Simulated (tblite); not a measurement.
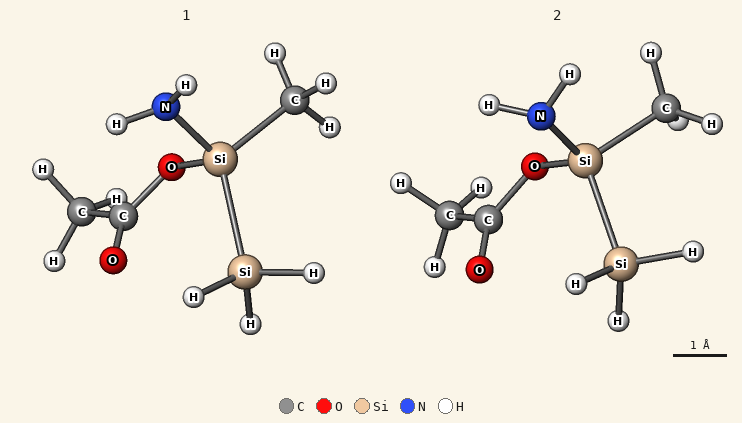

Two geometries of C3H11NO2Si2, drawn at one scale. One is the start of a relaxation, the other its converged end. The picture is a ball-and-stick view, seen from a free direction.

These are results of GFN2-xTB geometry optimisation, gas phase in tblite, not measurements. 

**Which of the two is the end point?**

Structure 1 is the relaxed one. The largest move after the best rigid fit is that of an H atom, 0.83 Å. Largest moves by element: H 0.83 Å, N 0.44 Å, O 0.29 Å, C 0.21 Å, Si 0.19 Å. Some distances before and after: Si–Si 2.226 → 2.313 Å, C–O 1.370 → 1.310 Å, N–Si 1.792 → 1.736 Å, C–O 1.254 → 1.209 Å. Bond angles that change, for instance: C–Si–Si 107.8° → 119.6°, O–Si–N 113.1° → 101.6°, N–Si–Si 106.5° → 117.9°. Among other motions, groups turn about C–Si by about 35°. The energy falls by 76.3 kJ/mol in 136 geometry steps. The run took 1.9 s on 1 thread of Arm Neoverse N1, with other jobs on the host.
